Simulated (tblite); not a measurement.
Run report: C$_{3}$H$_{9}$FSi, frequency calculation

System: C$_{3}$H$_{9}$FSi, SMILES C[Si](C)(C)F.
Method: GFN2-xTB harmonic vibrations, gas phase (tblite 0.8.0).

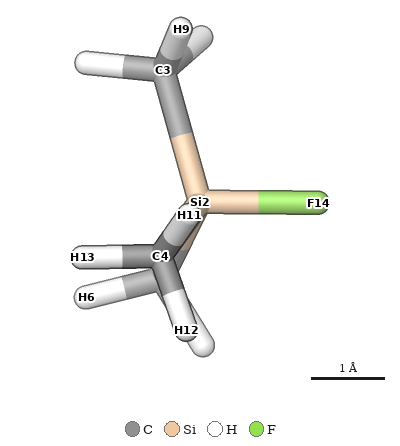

Figure 1. The input geometry (stick view, seen at an oblique angle; atoms are numbered from 1 in the order of the input). Bond lengths as drawn: C–H 1.09 Å, C–Si 1.90 Å and F–Si 1.63 Å.

### The input
```
{"job": {"kind": "ir", "xc": "GFN2-xTB", "basis": "xTB"}, "charge": 0, "multiplicity": 1}
C     -1.444082     1.100088    -0.051597
Si     0.052376    -0.000466    -0.440389
C      1.675239     0.717640     0.231896
C     -0.230217    -1.806320     0.069019
H     -1.209258     2.151448    -0.189006
H     -1.783028     0.970376     0.971422
H     -2.277781     0.864108    -0.706575
H      1.917183     1.652973    -0.264760
H      2.506967     0.038450     0.069077
H      1.617773     0.916093     1.297261
H      0.594778    -2.436321    -0.250806
H     -1.135817    -2.202305    -0.381611
H     -0.326846    -1.910853     1.145003
F      0.204522    -0.009355    -2.064277
```

The first line tells a small driver script what to run in tblite; the rest is the geometry in Å.

Run as:
```bash
OMP_NUM_THREADS=1 python <driver script> task.json out
```

### Output
```
mode    cm-1     km/mol
  1      75.2      0.01
  2      83.9      0.03
  3      94.5      0.03
  4     156.8      0.24
  5     157.6      0.22
  6     194.9      1.93
  7     227.6     26.97
  8     228.0     27.08
  9     625.4      6.49
 10     752.3     40.45
 11     753.6     26.06
 12     754.9     15.12
 13     786.0      1.01
 14     798.6      6.05
 15     799.3      3.60
 16     869.6    255.97
 17     870.5    255.82
 18     882.7    308.93
 19    1378.7     24.18
 20    1379.1     24.09
 21    1381.4      8.35
 22    1479.3      0.14
 23    1481.0      0.10
 24    1481.2      0.20
 25    1484.5      0.14
 26    1485.3      0.06
 27    1487.0      3.06
 28    3039.2      3.99
 29    3039.7     22.26
 30    3041.2     14.74
 31    3042.0     21.10
 32    3045.0     31.49
 33    3045.5     28.99
 34    3050.9     11.48
 35    3052.2     14.27
 36    3054.4     59.95
ZPE 296.428  H(298)-E 322.258  G(298)-E 210.608 kJ/mol  S 374.48 J/(mol K)
```

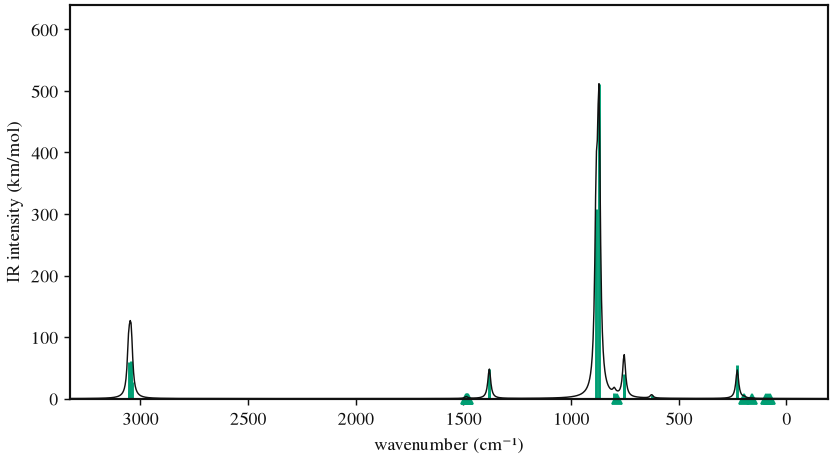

Figure 2. Harmonic infrared spectrum, unscaled: sticks (degenerate modes added up, dark ones marked on the axis) with a Lorentzian envelope of 16 cm⁻¹ full width, scaled to the tallest stick. 36 modes from 75 to 3054 cm⁻¹, none imaginary. The strongest line is at 870 cm⁻¹ (512 km/mol).

### Results in brief

- outcome: converged
- total energy: −476.7210 eV
- zero-point energy: 70.8480 kcal/mol
- hardware: 1 CPU thread, shared host
- peak memory: 0.42 GiB

Timing: the GFN2-xTB harmonic vibrations run behind this (14 atoms in its input) took 0.3 s on one thread of Arm Neoverse V2. The machine was shared, so the time is rough.
